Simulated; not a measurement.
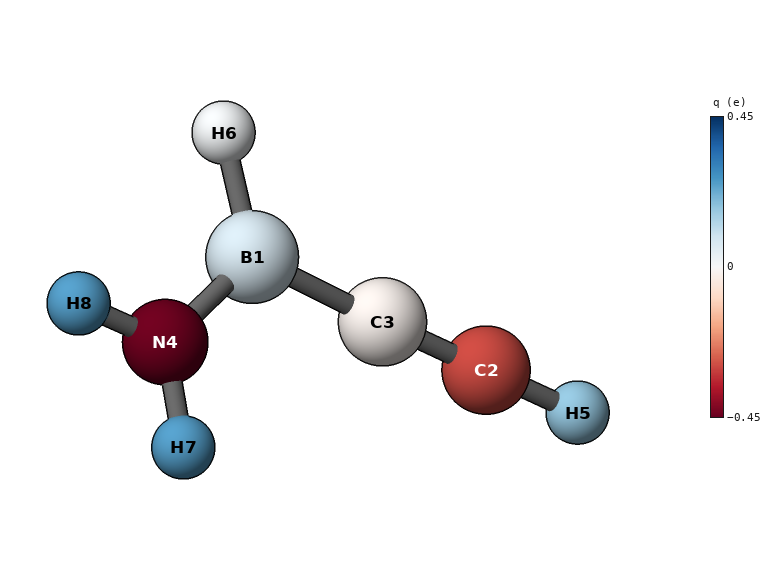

Atoms are coloured by their Mulliken charges. The computed structure is the end point of a PBE0-D4/def2-TZVP optimisation. No frequency run is at hand to confirm it as a minimum. Properties computed with RKS PBE0-D4/def2-TZVP.

List the Mulliken charges.

```
atom  value (e)
  B1       0.07
  C2      −0.30
  C3      −0.02
  N4      −0.44
  H5       0.17
  H6       0.01
  H7       0.25
  H8       0.25
```

Mulliken values depend strongly on the basis set and can even reverse the polarity of a bond.

The PBE0-D4/def2-TZVP run behind this (8 atoms in its input) took 16 s on 2 threads of Arm Neoverse V1. The host was shared, and the program was a development build.
